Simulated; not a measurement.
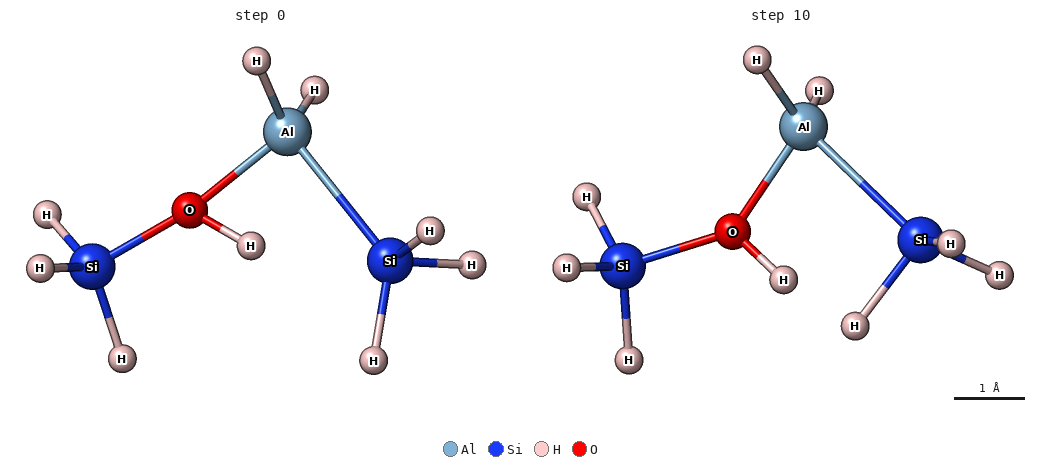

The structure of AlSi2H9O before (left) and after (right) a constrained relaxation, at one scale.

A ball-and-stick model, seen at a tilt.

The reaction that was planned forms Al1–O6, Si2–H5 and breaks Al1–Si2, H5–O6 (atoms numbered from 1 in input order).

All numbers below come from an electronic-structure code, RKS PBE0-D4/def2-SVP. (held fixed: the distance between atoms 1 (Al) and 6 (O), the distance between atoms 2 (Si) and 5 (H), the distance between atoms 1 (Al) and 2 (Si), the distance between atoms 5 (H) and 6 (O), counting from 1; force threshold 0.04 eV/Å; at most 150 steps)

> What changed between the two?

An H atom moves most after the best rigid fit: 0.80 Å. Largest moves by element: H 0.80 Å, O 0.46 Å, Si 0.34 Å, Al 0.12 Å. Among the contacts that change: H–Si 1.485 → 1.566 Å, O–Si 1.662 → 1.711 Å, H–Si 1.455 → 1.485 Å, Al–H 1.570 → 1.597 Å. Among the angles between lasting bonds that change: Al–Si–H 132.9° → 95.8°, Al–O–H 67.2° → 97.5°, Al–O–Si 170.9° → 140.6°. Over 9 accepted moves (10 points after the start) the energy falls by 66.2 kJ/mol. Largest force component left free by the constraints: 1.2 eV/Å at the start, 0.017 eV/Å at the end. The line search rejected the trial step at point 8 of the run, counted from 0. Cost: 11 s on 8 threads of Arm Neoverse V2, on a shared host.
